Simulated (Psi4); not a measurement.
# GaBH3ClO (SMILES O[B](Cl)[GaH2]): wB97X/6-31G(d) (spherical functions)

Aim: the vertical ionisation energy of GaBH3ClO at wB97X/6-31G* (spherical functions), from 2 runs. 

Program for the calculation: Psi4 1.11.

1 further run of the same task is left out (set aside as unsound or not needed).

### Step 1. The molecule

The species is GaBH3ClO (7 atoms), meant as a singlet with charge 0. SMILES: `O[B](Cl)[GaH2]`. The shape is that of a PBE0-D4/def2-TZVP optimisation. This is one conformer, not always the lowest.

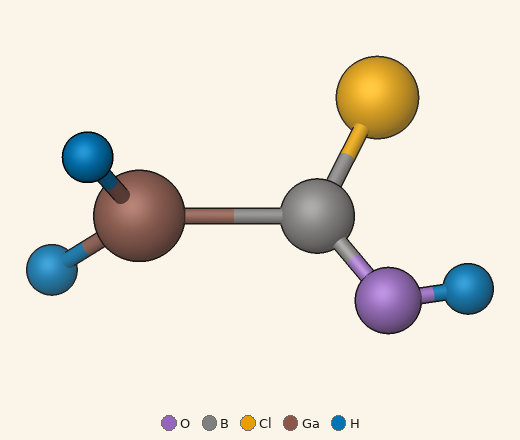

The structure, seen from a chosen angle (oxygen purple, boron grey, chlorine amber, gallium brown, hydrogen blue).

### Step 2. Energy and forces at wB97X/6-31G(d) (spherical functions)

File job.inp:

```
memory 2200 mb

molecule m {
  0 1
  O
  B 1 r2
  Cl 2 r3 1 a3
  Ga 2 r4 1 a4 3 d4
  H 1 r5 2 a5 3 d5
  H 4 r6 2 a6 1 d6
  H 4 r7 6 a7 2 d7

  r2 = 1.344214
  r3 = 1.788539
  a3 = 118.374
  r4 = 2.094733
  a4 = 123.37232
  d4 = 179.99219
  r5 = 0.965448
  a5 = 114.08867
  d5 = -0.01238
  r6 = 1.572289
  a6 = 121.27201
  d6 = -91.53881
  r7 = 1.572367
  a7 = 117.36431
  d7 = 177.5162
  symmetry c1
  no_reorient
  no_com
}

set {
  basis 6-31G*
  puream true
  e_convergence 1e-09
  d_convergence 1e-08
  scf_type pk
  dft_radial_points 99
  dft_spherical_points 590
}

e, wfn = gradient('wb97x', return_wfn=True)
oeprop(wfn, 'MULLIKEN_CHARGES', 'LOWDIN_CHARGES', 'DIPOLE', title='WB97X')
print_variables()
```

Command:

```bash
$ psi4 job.inp job.out -n 1
```

job.out:

```text
Psi4 1.11 release

gradient() will perform analytic gradient computation.

   => Loading Basis Set <=

    Name: 6-31G*
    Role: ORBITAL
    Keyword: BASIS

         ---------------------------------------------------------
                                   SCF
                              RKS Reference
                        1 Threads,   2098 MiB Core
         ---------------------------------------------------------

  ==> Geometry <==

    Molecular point group: c1
    Full point group: C1

    Geometry (in Angstrom), charge = 0, multiplicity = 1:

       Center              X                  Y                   Z               Mass
    ------------   -----------------  -----------------  -----------------  -----------------
         O           -0.000131340313    -0.519135881758    -2.010042915475    15.994914619570
         B           -0.000131340313    -0.519135881758    -0.665828915475    11.009305360000
         CL          -0.000131340313    -2.092807521536     0.184129509790    34.968852682000
         GA           0.000107112630     1.230204342804     0.486436272388    68.925573500000
         H            0.000059099258    -1.400507730405    -2.404090461906     1.007825032230
         H            1.343567758582     1.891771295719     0.965534758202     1.007825032230
         H           -1.342875970253     1.899426818076     0.956410421006     1.007825032230

  Running in c1 symmetry.

  Rotational constants: A =      0.20404  B =      0.05747  C =      0.04573 [cm^-1]
  Rotational constants: A =   6116.87666  B =   1723.04237  C =   1370.87926 [MHz]
  Nuclear repulsion =  275.852683058120704

  Charge       = 0
  Multiplicity = 1
  Electrons    = 64
  Nalpha       = 32
  Nbeta        = 32

  ==> Algorithm <==

  SCF Algorithm Type is PK.
  DIIS enabled.
  MOM disabled.
  Fractional occupation disabled.
  Guess Type is SAD.
  Energy threshold   = 1.00e-09
  Density threshold  = 1.00e-08
  Integral threshold = 1.00e-12

  ==> Primary Basis <==

  Basis Set: 6-31G*
    Blend: 6-31G*
    Number of shells: 38
    Number of basis functions: 84
    Number of Cartesian functions: 90
    Spherical Harmonics?: true
    Max angular momentum: 2

  ==> DFT Potential <==

   => LibXC <=

    Version 7.1.2

   => Composite Functional: WB97X <=

    wB97X Hyb-GGA Exchange-Correlation Functional

    Deriv               =              1
    GGA                 =           TRUE
    Meta                =          FALSE

    Exchange Hybrid     =           TRUE
    MP2 Hybrid          =          FALSE

   => Exchange-Correlation Functionals <=

    1.0000   wB97X range-separated functional

   => Exact (HF) Exchange <=

    0.8423            HF,LR [omega = 0.3000]
    0.1577               HF

   => LibXC Density Thresholds  <==

    XC_HYB_GGA_XC_WB97X:  1.00E-14

   => Molecular Quadrature <=

    Radial Scheme          =       TREUTLER
    Pruning Scheme         =           NONE
    Nuclear Scheme         =       TREUTLER

    Blocking Scheme        =         OCTREE
    BS radius alpha        =              1
    Pruning alpha          =              1
    Radial Points          =             99
    Spherical Points       =            590
    Total Points           =         390201
    Total Blocks           =           2855
    Max Points             =            256
    Max Functions          =             78
    Weights Tolerance      =       1.00E-15

  ==> Integral Setup <==

  Using in-core PK algorithm.
   Calculation information:
      Number of atoms:                   7
      Number of AO shells:              38
      Number of primitives:            112
      Number of atomic orbitals:        90
      Number of basis functions:        84

      Integral cutoff                 1.00e-12
      Number of threads:                 1

  Performing in-core PK
  Using 19122705 doubles for integral storage.
  We computed 228615 shell quartets total.
  Whereas there are 274911 unique shell quartets.

  Computing range-separated integrals for PK
  We computed 228615 wK shell quartets total.
  Whereas there are 274911 wK unique shell quartets.

  ==> DiskJK: Disk-Based J/K Matrices <==

    J tasked:                  Yes
    K tasked:                  Yes
    wK tasked:                 Yes
    Omega:               3.000E-01
    Memory [MiB]:              893
    Schwarz Cutoff:          1E-12

  Cached 100.0% of DFT collocation blocks in 0.664 [GiB].

  Minimum eigenvalue in the overlap matrix is 1.1021009153E-02.
  Reciprocal condition number of the overlap matrix is 2.4866324808E-03.
    Using symmetric orthogonalization.

  ==> Pre-Iterations <==

  SCF Guess: Superposition of Atomic Densities via on-the-fly atomic UHF (no occupation information).

   -------------------------
    Irrep   Nso     Nmo
   -------------------------
     A         84      84
   -------------------------
    Total      84      84
   -------------------------

  ==> Iterations <==

                        Total Energy        Delta E     RMS |[F,P]|

   @RKS iter SAD: -2482.64709132852204   -2.48265e+03   0.00000e+00
   @RKS iter   1: -2484.72942869303779   -2.08234e+00   3.52241e-02 DIIS/ADIIS
   @RKS iter   2: -2452.57545992924906    3.21540e+01   1.23173e-01 ADIIS
   @RKS iter   3: -2485.37155870126981   -3.27961e+01   3.37174e-02 DIIS/ADIIS
   @RKS iter   4: -2486.70558505647068   -1.33403e+00   1.30748e-03 DIIS/ADIIS
   @RKS iter   5: -2486.70910401816855   -3.51896e-03   1.01573e-03 DIIS/ADIIS
   @RKS iter   6: -2486.71166959486573   -2.56558e-03   1.31269e-04 DIIS/ADIIS
   @RKS iter   7: -2486.71175792368740   -8.83288e-05   3.77459e-05 DIIS
   @RKS iter   8: -2486.71176780285259   -9.87917e-06   7.83825e-06 DIIS
   @RKS iter   9: -2486.71176887727279   -1.07442e-06   3.01653e-06 DIIS
   @RKS iter  10: -2486.71176898700924   -1.09736e-07   8.62061e-07 DIIS
   @RKS iter  11: -2486.71176900183218   -1.48229e-08   3.77185e-07 DIIS
   @RKS iter  12: -2486.71176900403179   -2.19961e-09   1.55581e-07 DIIS
   @RKS iter  13: -2486.71176900433602   -3.04226e-10   2.49912e-08 DIIS
   @RKS iter  14: -2486.71176900434239   -6.36646e-12   5.93655e-09 DIIS
  Energy and wave function converged.

  ==> Post-Iterations <==

   Electrons on quadrature grid:
      Ntotal   =   63.9999998197 ; deviation = -1.803e-07

    Orbital Energies [Eh]
    ---------------------

    Doubly Occupied:

       1A   -372.379310     2A   -101.491987     3A    -45.979236
       4A    -40.737524     5A    -40.733332     6A    -40.733063
       7A    -19.258597     8A     -9.545630     9A     -7.304793
      10A     -7.299484    11A     -7.298466    12A     -6.917877
      13A     -5.621844    14A     -3.914418    15A     -3.902491
      16A     -3.901370    17A     -1.185121    18A     -0.963275
      19A     -0.952046    20A     -0.946949    21A     -0.946070
      22A     -0.941422    23A     -0.939687    24A     -0.705863
      25A     -0.589199    26A     -0.570489    27A     -0.510831
      28A     -0.505672    29A     -0.435938    30A     -0.435911
      31A     -0.399150    32A     -0.364204

    Virtual:

      33A      0.006310    34A      0.064752    35A      0.126516
      36A      0.140693    37A      0.158637    38A      0.167386
      39A      0.170990    40A      0.211351    41A      0.233525
      42A      0.297693    43A      0.326120    44A      0.355361
      45A      0.485296    46A      0.488590    47A      0.519407
      48A      0.547400    49A      0.565739    50A      0.603789
      51A      0.614402    52A      0.652090    53A      0.668353
      54A      0.707540    55A      0.715013    56A      0.778354
      57A      0.853578    58A      0.895267    59A      0.913819
      60A      0.968805    61A      0.970585    62A      1.082432
      63A      1.083720    64A      1.103002    65A      1.132585
      66A      1.186543    67A      1.214461    68A      1.406890
      69A      1.412760    70A      1.494718    71A      1.597231
      72A      1.747447    73A      1.835231    74A      1.893326
      75A      1.959405    76A      2.286931    77A      2.351026
      78A      2.604599    79A      2.919178    80A      2.937788
      81A      2.999025    82A      3.032090    83A      3.076213
      84A      3.105461

    Final Occupation by Irrep:
              A
    DOCC [    32 ]
    NA   [    32 ]
    NB   [    32 ]

  @RKS Final Energy: -2486.71176900434239

   => Energetics <=

    Nuclear Repulsion Energy =            275.8526830581207037
    One-Electron Energy =               -4006.8220242522802437
    Two-Electron Energy =                1334.6654505828216770
    DFT Exchange-Correlation Energy =     -90.4078783930048928
    Empirical Dispersion Energy =           0.0000000000000000
    VV10 Nonlocal Energy =                  0.0000000000000000
    Total Energy =                      -2486.7117690043428411

Computation Completed

Properties will be evaluated at   0.000000,   0.000000,   0.000000 [a0]

Properties computed using the SCF density matrix

 Multipole Moments:

 ------------------------------------------------------------------------------------
     Multipole            Electronic (a.u.)      Nuclear  (a.u.)        Total (a.u.)
 ------------------------------------------------------------------------------------

 L = 1.  Multiply by 2.5417464519 to convert [e a0] to [Debye]
 Dipole X            :         -0.0001797            0.0002479            0.0000682
 Dipole Y            :          3.1630857           -3.4005042           -0.2374185
 Dipole Z            :          2.5942316           -3.1783437           -0.5841121
 Magnitude           :                                                    0.6305192

 ------------------------------------------------------------------------------------

	total time  =         20 seconds =       0.33 minutes

         ------------------------------------------------------------
                                   SCF GRAD
         ------------------------------------------------------------

  ==> Geometry <==

    Molecular point group: c1
    Full point group: C1

    Geometry (in Angstrom), charge = 0, multiplicity = 1:

       Center              X                  Y                   Z               Mass
    ------------   -----------------  -----------------  -----------------  -----------------
         O           -0.000131340313    -0.519135881758    -2.010042915475    15.994914619570
         B           -0.000131340313    -0.519135881758    -0.665828915475    11.009305360000
         CL          -0.000131340313    -2.092807521536     0.184129509790    34.968852682000
         GA           0.000107112630     1.230204342804     0.486436272388    68.925573500000
         H            0.000059099258    -1.400507730405    -2.404090461906     1.007825032230
         H            1.343567758582     1.891771295719     0.965534758202     1.007825032230
         H           -1.342875970253     1.899426818076     0.956410421006     1.007825032230

  Nuclear repulsion =  275.852683058120704

  ==> Basis Set <==

  Basis Set: 6-31G*
    Blend: 6-31G*
    Number of shells: 38
    Number of basis functions: 84
    Number of Cartesian functions: 90
    Spherical Harmonics?: true
    Max angular momentum: 2

  ==> DirectJKGrad: Integral-Direct SCF Gradients <==

    Gradient:                    1
    J tasked:                  Yes
    K tasked:                  Yes
    wK tasked:                 Yes
    Omega:               3.000E-01
    Integrals threads:           1
    Schwarz Cutoff:          1E-12

  ==> DFT Potential <==

   => LibXC <=

    Version 7.1.2

   => Composite Functional: WB97X <=

    wB97X Hyb-GGA Exchange-Correlation Functional

    Deriv               =              1
    GGA                 =           TRUE
    Meta                =          FALSE

    Exchange Hybrid     =           TRUE
    MP2 Hybrid          =          FALSE

   => Exchange-Correlation Functionals <=

    1.0000   wB97X range-separated functional

   => Exact (HF) Exchange <=

    0.8423            HF,LR [omega = 0.3000]
    0.1577               HF

   => LibXC Density Thresholds  <==

    XC_HYB_GGA_XC_WB97X:  1.00E-14

   => Molecular Quadrature <=

    Radial Scheme          =       TREUTLER
    Pruning Scheme         =           NONE
    Nuclear Scheme         =       TREUTLER

    Blocking Scheme        =         OCTREE
    BS radius alpha        =              1
    Pruning alpha          =              1
    Radial Points          =             99
    Spherical Points       =            590
    Total Points           =         390201
    Total Blocks           =           2855
    Max Points             =            256
    Max Functions          =             78
    Weights Tolerance      =       1.00E-15

  -Total Gradient:
     Atom            X                  Y                   Z
    ------   -----------------  -----------------  -----------------
       1       -0.000006616419    -0.004002968284     0.002682549641
       2        0.000006997074    -0.002828455341    -0.003300756533
       3        0.000003469204     0.002990198907    -0.001063519186
       4        0.000015051372     0.000840533600     0.000948105464
       5        0.000001294038     0.003486093725     0.000977493723
       6       -0.000657498250    -0.000257198277    -0.000092108965
       7        0.000637298328    -0.000238972072    -0.000082423051

	total time  =         20 seconds =       0.33 minutes

Properties will be evaluated at   0.000000,   0.000000,   0.000000 [a0]

Properties computed using the WB97X density matrix

 Multipole Moments:

 ------------------------------------------------------------------------------------
     Multipole            Electronic (a.u.)      Nuclear  (a.u.)        Total (a.u.)
 ------------------------------------------------------------------------------------

 L = 1.  Multiply by 2.5417464519 to convert [e a0] to [Debye]
 Dipole X            :         -0.0001797            0.0002479            0.0000682
 Dipole Y            :          3.1630857           -3.4005042           -0.2374185
 Dipole Z            :          2.5942316           -3.1783437           -0.5841121
 Magnitude           :                                                    0.6305192

 ------------------------------------------------------------------------------------
  Mulliken Charges: (a.u.)
   Center  Symbol    Alpha    Beta     Spin     Total
       1     O     4.26535  4.26535  0.00000 -0.53071
       2     B     2.29963  2.29963  0.00000  0.40074
       3    CL     8.59632  8.59632  0.00000 -0.19264
       4    GA    15.59332 15.59332  0.00000 -0.18664
       5     H     0.28246  0.28246  0.00000  0.43507
       6     H     0.48145  0.48145  0.00000  0.03710
       7     H     0.48146  0.48146  0.00000  0.03707

   Total alpha = 32.00000, Total beta = 32.00000, Total charge = -0.00000

  Lowdin Charges: (a.u.)
   Center  Symbol    Alpha    Beta     Spin     Total
       1     O     4.10483  4.10483  0.00000 -0.20966
       2     B     2.58878  2.58878  0.00000 -0.17757
       3    CL     8.49587  8.49587  0.00000  0.00825
       4    GA    15.48239 15.48239  0.00000  0.03521
       5     H     0.32721  0.32721  0.00000  0.34557
       6     H     0.50045  0.50045  0.00000 -0.00091
       7     H     0.50045  0.50045  0.00000 -0.00091

  Total alpha = 32.00000, Total beta = 32.00000, Total charge = -0.00000

  Variable Map:
  ----------------------------------------------------------------------------
  "CURRENT ENERGY"              =>   -2486.711769004342
  "CURRENT REFERENCE ENERGY"    =>   -2486.711769004342
  "DD SOLVATION ENERGY"         =>       0.000000000000
  "DFT FUNCTIONAL TOTAL ENERGY" =>   -2486.711769004343
  "DFT TOTAL ENERGY"            =>   -2486.711769004343
  "DFT VV10 ENERGY"             =>       0.000000000000
  "DFT XC ENERGY"               =>     -90.407878393005
  "GRID ELECTRONS ALPHA"        =>      31.999999909873
  "GRID ELECTRONS BETA"         =>      31.999999909873
  "GRID ELECTRONS TOTAL"        =>      63.999999819745
  "NUCLEAR REPULSION ENERGY"    =>     275.852683058121
  "ONE-ELECTRON ENERGY"         =>   -4006.822024252280
  "PCM POLARIZATION ENERGY"     =>       0.000000000000
  "PE ENERGY"                   =>       0.000000000000
  "SCF ITERATION ENERGY"        =>   -2486.711769004342
  "SCF ITERATIONS"              =>      14.000000000000
  "SCF TOTAL ENERGY"            =>   -2486.711769004342
  "TWO-ELECTRON ENERGY"         =>    1334.665450582822
  "XC GRID RADIAL POINTS"       =>      99.000000000000
  "XC GRID SPHERICAL POINTS"    =>     590.000000000000
  "XC GRID TOTAL POINTS"        =>  390201.000000000000

  Array Variable Map:
  ----------------------------------------------------------------------------
  "CURRENT DIPOLE"              =>       0.000068214232 ... -0.584112094005 1 by 3
  "CURRENT GRADIENT"            =>      -0.000006616419 ... -0.000082423051 7 by 3
  "DFT TOTAL GRADIENT"          =>      -0.000006616419 ... -0.000082423051 7 by 3
  "SCF DIPOLE"                  =>       0.000068214232 ... -0.584112094005 1 by 3
  "SCF TOTAL ENERGIES"          =>   -2482.647091328522 ... -2486.711769004342 1 by 15
  "SCF TOTAL GRADIENT"          =>      -0.000006616419 ... -0.000082423051 7 by 3
  "WB97X DIPOLE"                =>       0.000068214232 ... -0.584112094005 1 by 3

    Psi4 run time: 0:00:39.92
```

Run time: 42 s. Hardware: 1 thread of Intel Xeon Platinum 8259CL at 2.50GHz (Skylake/Cascade Lake), shared host; peak memory 1.1 GiB.

(Continued in part 2 of 2.)
